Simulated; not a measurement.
Band-structure calculation of Ga$_{2}$SiS

System: Ga$_{2}$SiS (P4/mmm, 4 atoms in the cell).
Method: DFT PBE, scalar-relativistic, plane waves, PAW, no spin polarisation.

The structure was made by a generator, so it may or may not be a known phase.

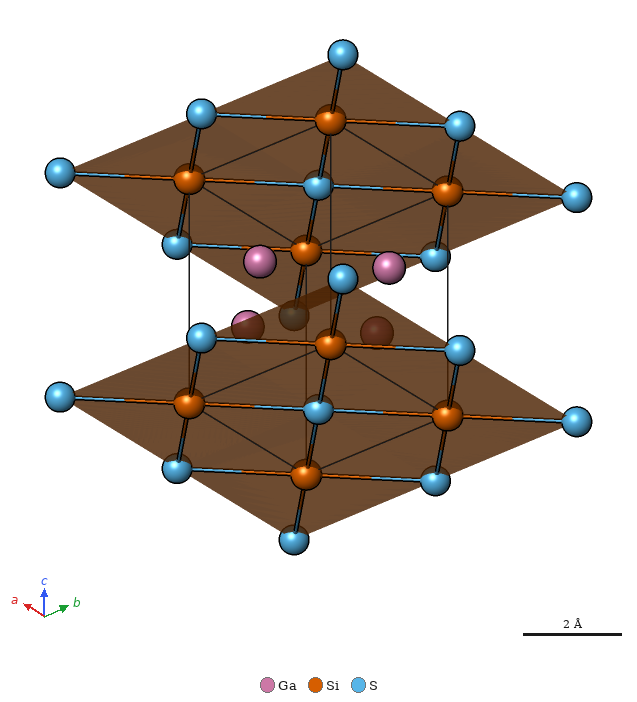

Fig. 1: The structure as given in the input (polyhedral view of the cell of the calculation, seen at an oblique angle; polyhedra are completed across the faces of the cell). An atom can appear more than once, as a periodic image.

**The input**
```yaml
crystal:
  lattice:
    - [3.7462642339, 0.0, 0.0]
    - [0.0, 3.7462642339, 0.0]
    - [0.0, 0.0, 5.3043694623]
  atoms:
    - { symbol: Ga, position: [0.5, 0.0, 0.5] }
    - { symbol: Ga, position: [0.0, 0.5, 0.5] }
    - { symbol: Si, position: [0.0, 0.0, 0.0] }
    - { symbol: S, position: [0.5, 0.5, 0.0] }
basis:
  ecutwfc: 420
kpoints:
  mp_grid: { grid: [12, 12, 10] }
  band_path:
    path:
      - [[0.0, 0.0, 0.0], [0.0, 0.5, 0.0], [0.5, 0.5, 0.0], [0.0, 0.0, 0.0], [0.0, 0.0, 0.5], [0.0, 0.5, 0.5], [0.5, 0.5, 0.5], [0.0, 0.0, 0.5]]
      - [[0.0, 0.5, 0.0], [0.0, 0.5, 0.5]]
      - [[0.5, 0.5, 0.0], [0.5, 0.5, 0.5]]
    npoints: 14
hamiltonian:
  xc: pbe
scf:
  occupations: { method: gaussian, width: 0.1 }
  n_extra_bands: 10
output:
  forces: true
  stress: true
  eigenvalues: true
  populations: true
  dos: { projected: true, de: 0.02, nscf_kmesh: { grid: [15, 15, 12] } }
  bader: true
  write_density: true
  write_potential: true
  elf: true
  volumetric_format: npy
```

Launched with:
```bash
dft run input.yaml --threads 1 --pin off --max-ram 2560MiB --backend cpu --events-out ev --progress --plain --runs-dir out
```

**The program's output**
```
scf.n_extra_bands = 10 over 18 filled bands (N_el = 36.0): the run solves 28 bands
Engine: dft, x86_64-unknown-linux-gnu
Pseudopotentials: kind: paw
Pseudopotential: Ga, paw, valence charge 13, recommended cutoff 420 eV (normal), Ga.paw
Pseudopotential: Si, paw, valence charge 4, recommended cutoff 420 eV (normal), Si.paw
Pseudopotential: S, paw, valence charge 6, recommended cutoff 420 eV (normal), S.paw
Functional definition: PBE
  parameter kappa = 0.804
  parameter beta = 0.06672455060314922
  exchange = pbe_x(kappa = kappa, mu = beta*pi^2/3)
  correlation = pbe_c(beta = beta)
Crystal: 4 atoms, lattice volume = 74.444 Å³
Basis set: ecut = 420 eV, 1465 PW (Γ), exchange–correlation on 54×54×72 points (8 copies of the dense FFT grid, shifted against one another)
Bands: 28, of which v1, the nominal top of the filled ones, is band 18 counted from 1 (17 counted from 0)
Symmetry: 16 space group operations
Space group: P4/mmm (ITA 123), of the structure as read, at distance tolerance 4.2e-5 Å
k-points: 168 of 1440
Non-local potential: Ga, projectors of the file, l = 0: 2, l = 1: 2, l = 2: 3, l = 3: 1
Non-local potential: Si, projectors of the file, l = 0: 2, l = 1: 2, l = 2: 2
Non-local potential: S, projectors of the file, l = 0: 2, l = 1: 2, l = 2: 2
PAW form: soft (Blöchl's): semilocal exchange-correlation on the pseudo side does not see the compensation charge
PAW one-centre angular grid: Ga, 590 points (default); XC on 64 Gauss nodes
PAW one-centre angular grid: Si, 110 points (default); XC on 64 Gauss nodes
PAW one-centre angular grid: S, 110 points (default); XC on 64 Gauss nodes
Initial density: superposition of atomic densities (neutral atoms: chi_scale 0, normalization atom), corrected by the library's trained network
Initial wavefunctions: pseudopotential atomic-orbital guess
Functional: x = pbe(κ = 0.804, μ = 0.2195149727645171), c = pbe(β = 0.06672455060314922)
SCF iter   1: F=—  HF=-9103.027471 eV  |F-HF|=—  |Δ(HF+E_count)|=         —  Δρ=3.61e-3  dr2=1.63e-2  ethr=1.77e-3  ⟨swp⟩=6.0  Hψ=21754  notcnv=0  defer=146
preconditioner: auto → Kerker (q_TF=auto, 2.417 Å⁻¹)  [metal: Δε(μ)=0.021 eV  Ē_g=15.942 eV  σ=0.100 eV  W_gap=0.12  n_scr=20 (ndim 8)  ℏωp=25.8 eV  f_vac=0.000  D(μ)=1.27/eV (n_scr^D=6)]
SCF iter   2: F=—  HF=-9103.024174 eV  |F-HF|=—  |Δ(HF+E_count)|=   3.30e-3  Δρ=2.17e-3  dr2=5.67e-3  ethr=4.53e-5  ⟨swp⟩=1.2  Hψ=6083  notcnv=0  defer=208
SCF iter   3: F=—  HF=-9103.023530 eV  |F-HF|=—  |Δ(HF+E_count)|=   6.44e-4  Δρ=1.09e-3  dr2=1.14e-3  ethr=1.57e-5  ⟨swp⟩=2.0  Hψ=6023  notcnv=0  defer=208
SCF iter   4: F=—  HF=-9103.022778 eV  |F-HF|=—  |Δ(HF+E_count)|=   7.52e-4  Δρ=4.15e-4  dr2=1.71e-4  ethr=3.16e-6  ⟨swp⟩=2.0  Hψ=6809  notcnv=0  defer=208
SCF iter   5: F=—  HF=-9103.022747 eV  |F-HF|=—  |Δ(HF+E_count)|=   3.12e-5  Δρ=1.87e-4  dr2=2.92e-5  ethr=4.75e-7  ⟨swp⟩=2.0  Hψ=7109  notcnv=0  defer=208
SCF iter   6: F=—  HF=-9103.022705 eV  |F-HF|=—  |Δ(HF+E_count)|=   4.18e-5  Δρ=4.36e-5  dr2=1.53e-6  ethr=8.10e-8  ⟨swp⟩=2.0  Hψ=6949  notcnv=0  defer=208
SCF iter   7: F=—  HF=-9103.022705 eV  |F-HF|=—  |Δ(HF+E_count)|=   1.70e-8  Δρ=1.45e-5  dr2=1.89e-7  ethr=4.25e-9  ⟨swp⟩=2.2  Hψ=7101  notcnv=0  defer=208
SCF iter   8: F=-9103.022705 eV  HF=-9103.022705 eV  |F-HF|=7.18e-9  |Δ(HF+E_count)|=   7.54e-9  Δρ=3.65e-6  dr2=1.24e-8  ethr=2.78e-10  ⟨swp⟩=11.8  Hψ=29177  notcnv=0
SCF 1 converged in 8 iterations: F = -9103.022705 eV  dr2 = 1.24e-8
  greatest PAW one-centre occupation: 0.995 electrons in one spin orbital (limit 2), on the Ga atom at site 1 (counted from 0), in its partial waves of l = 2
```

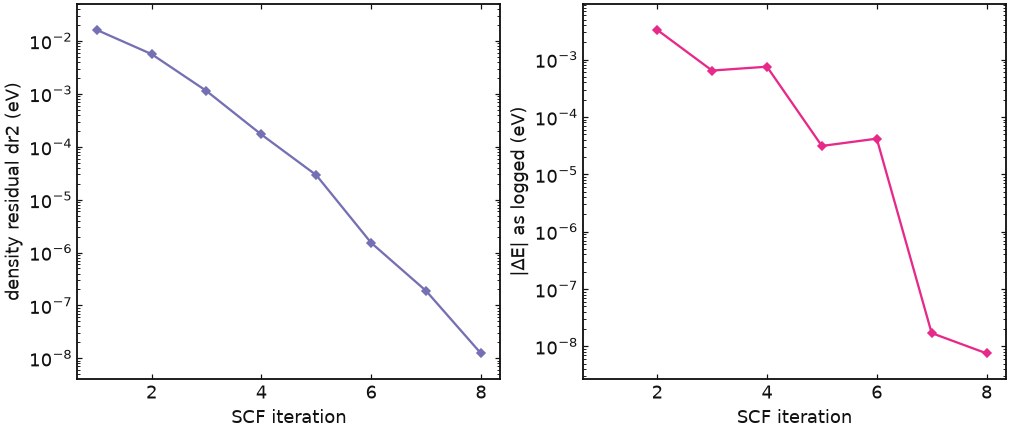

Fig. 2: Convergence of the self-consistent field: density residual dr2 and size of the energy change against the SCF iteration. The residual falls at every step.

```
NSCF: frozen V_eff on 129 k-points
NSCF: frozen V_eff on 252 k-points
SCF converged after 8 iterations
Free energy (F): -9103.022705 eV
Harris-Foulkes:  -9103.022705 eV  (|F-HF|=7.18e-9)
Internal energy: -9103.016265 eV  (E = F + TS)
E sigma→0 (E₀):  -9103.019485 eV
Entropy (-TS):   -0.006440 eV (-1.610 meV/atom)
Fermi energy:    8.785077 eV
--- Per-component energies (eV) ---
  E_band       = -71.084884
  E_kinetic    = 371.783079
  E_local      = -4402.720984  (includes V_loc(G=0)·N_el)
  E_nonlocal   = 897.732323
  E_hartree    = 2062.589702
  E_xc         = -290.524891
  E_vxc        = -249.476027  (∫ρ·V_xc dr)
  E_paw        = -5080.558945  (= ΣΔE_a)
  E_vpaw       = -813.576745  (= ΣTr[D̂ρ^β])
  E_aug_tail   = -0.000251  (compensation charges beyond the density's cutoff)
  E_ewald      = -2661.316297
  E_smearing   = -0.006440  (= −TS)
  E_closure    = 0.000000  (closes the sum)
  Σ components = -9103.022705   (vs F -9103.022705, Δ=0.00e0)
--- Forces (eV/Å), atoms counted from 1 ---
  atom   1  Ga     0.00000000     0.00000000     0.00000000
  atom   2  Ga     0.00000000     0.00000000     0.00000000
  atom   3  Si    -0.00000000     0.00000000     0.00000000
  atom   4  S      0.00000000     0.00000000     0.00000000
  max |Σ_I F_I| component: 2.51e-29 eV/Å
--- Stress (GPa, compression-positive) ---
       -0.009850       0.000000       0.000000
        0.000000      -0.009850       0.000000
        0.000000       0.000000       0.008598
  P = ⅓ Tr σ = -0.0037 GPa (-0.037 kbar)
--- Band table (eV; the first three rows and the last of 168) ---
  k-point 0: bands = ["-6.5245", "-6.3942", "-6.3835", "-6.2454", "-6.2454", "-6.0525", "-6.0525", "-6.0507", "-5.9235", "-5.7649", "-5.5647", "-0.0582", "3.0750", "3.9998", "4.8313", "4.8313", "8.8728", "9.5911", "9.8288", "9.8288", "13.6697", "13.9305", "13.9305", "14.5381", "14.5811", "14.9236", "15.1895", "15.1895"]
  k-point 1: bands = ["-6.5245", "-6.3920", "-6.3834", "-6.2456", "-6.2456", "-6.0525", "-6.0525", "-6.0505", "-5.9235", "-5.7649", "-5.5513", "-0.1981", "3.1384", "4.1871", "4.8489", "4.8489", "8.9171", "9.5395", "9.7395", "9.7395", "13.0798", "13.8893", "13.8893", "14.2943", "14.8199", "15.2097", "15.4452", "15.4452"]
  k-point 2: bands = ["-6.5245", "-6.3866", "-6.3830", "-6.2460", "-6.2460", "-6.0526", "-6.0526", "-6.0501", "-5.9235", "-5.7649", "-5.5149", "-0.5157", "3.2288", "4.7392", "4.8966", "4.8966", "9.0473", "9.4155", "9.5185", "9.5185", "12.2926", "13.1560", "13.8348", "13.8348", "15.2210", "16.0923", "16.0923", "16.2301"]
  k-point 167: bands = ["-6.3965", "-6.3965", "-6.3248", "-6.3024", "-6.0893", "-6.0893", "-6.0334", "-6.0316", "-5.9931", "-5.9931", "-3.9365", "2.1649", "2.4715", "2.4715", "4.0244", "4.0768", "4.0768", "4.6144", "9.0686", "12.1178", "12.6473", "12.6473", "15.6707", "15.6707", "15.6894", "15.9372", "15.9372", "16.1011"]
--- Löwdin populations: 4 sites ---
  site symbol       q [e]
     0     Ga     12.9760
     1     Ga     12.9760
     2     Si      3.7425
     3      S      6.1476
  spilling = 0.004385 (of n_electrons = 36.000000)
--- Bader charges: 4 sites ---
  site symbol  charge [e]  shift [e]
     0     Ga      0.2174     0.0000
     1     Ga      0.2174     0.0000
     2     Si      0.4592     0.0019
     3      S     -0.8940     0.0019
  estimated error of the sums over rays = 5.6e-4 e
```

**File populations.tsv**
```
# site	symbol	l	j	q
# orbitals = lowdin
# n_electrons = 36.000000
# spilling = 0.004385
0	Ga	0_4S	-	1.351800
0	Ga	1_4P	-	1.636388
0	Ga	2_3D	-	9.987852
1	Ga	0_4S	-	1.351800
1	Ga	1_4P	-	1.636388
1	Ga	2_3D	-	9.987852
2	Si	0_3S	-	1.675324
2	Si	1_3P	-	2.067149
3	S	0_3S	-	1.799236
3	S	1_3P	-	4.348338
```

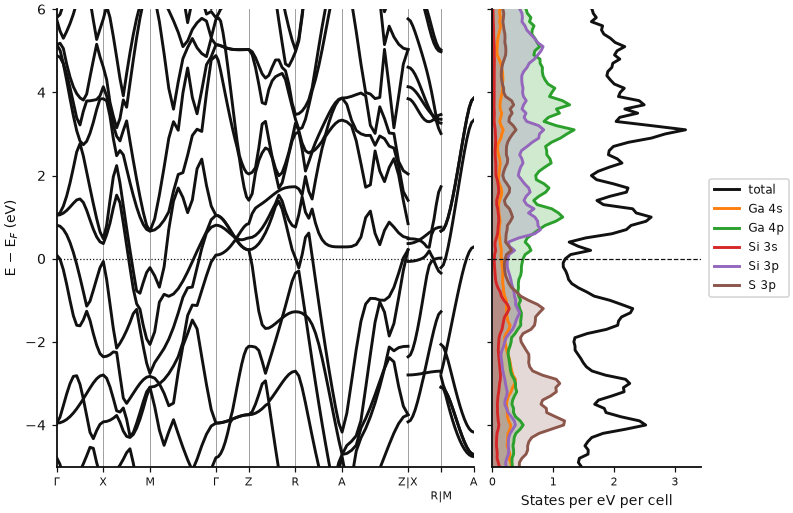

Fig. 3: Band structure along Γ–X–M–Γ–Z–R–A–Z|X–R|M–A and density of states (projected on Löwdin-orthogonalised atomic shells), with energies from the Fermi level. Bands cross the Fermi level: a metal at this level of theory.

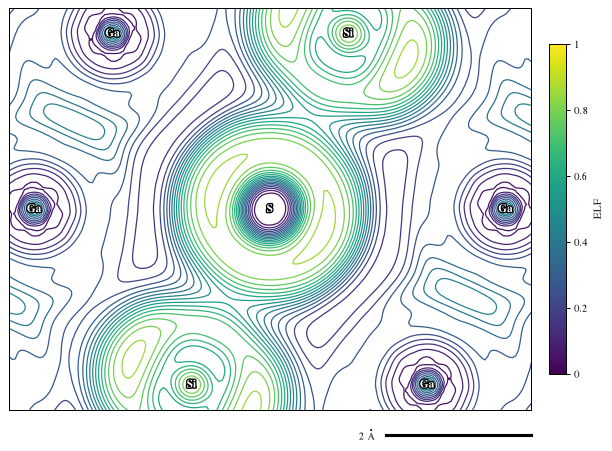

Fig. 4: Electron localisation function on the (111) plane of the conventional cell. The section cuts through Ga, Si and S sites. Si–S (2.65 Å): the ELF peaks at about 0.85 between the atoms, which marks a covalent bond. Ga–Ga (2.65 Å): the ELF is about 0.50 at the midpoint; no localised pair between them. The strong features right at Ga lie inside the PAW spheres (semicore, d or f shells) and say nothing about bonding. The fields are those of the smooth PAW valence density.

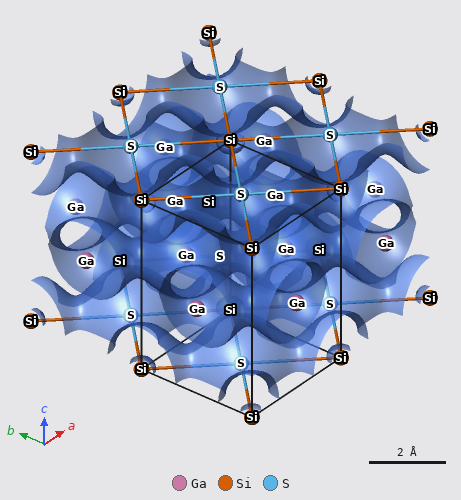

Fig. 5: Isosurface of the valence charge density (pseudo) at 0.2 e/Å³ (blue), seen at an oblique angle. Sticks mark near contacts. The outline is the cell set on symmetry axes. At this value the density is joined into sheets; it holds about 85 % of the electrons treated as valence (semicore included). On the grid the lowest density along these lines, outside the cores, is 0.3 e/Å³ (Si–S, 2.65 Å) and 0.28 e/Å³ (Ga–Ga, 2.65 Å).

**Key numbers**

- outcome: converged
- space group (tolerance 0.01 Å): P4/mmm (123)
- electrons treated: 36
- free energy: −9103.0227 eV
- Fermi energy: 8.785 eV
- gap on the k-point mesh: none (metallic)
- pressure: 0.00 GPa
- largest force (length of the vector): under 0.001 eV/Å
- hardware: 1 thread of Intel Xeon @ 2.50GHz (Skylake/Cascade Lake), 189 GiB of memory available, shared host
- wall time: 2 min
- peak memory: 0.63 GiB
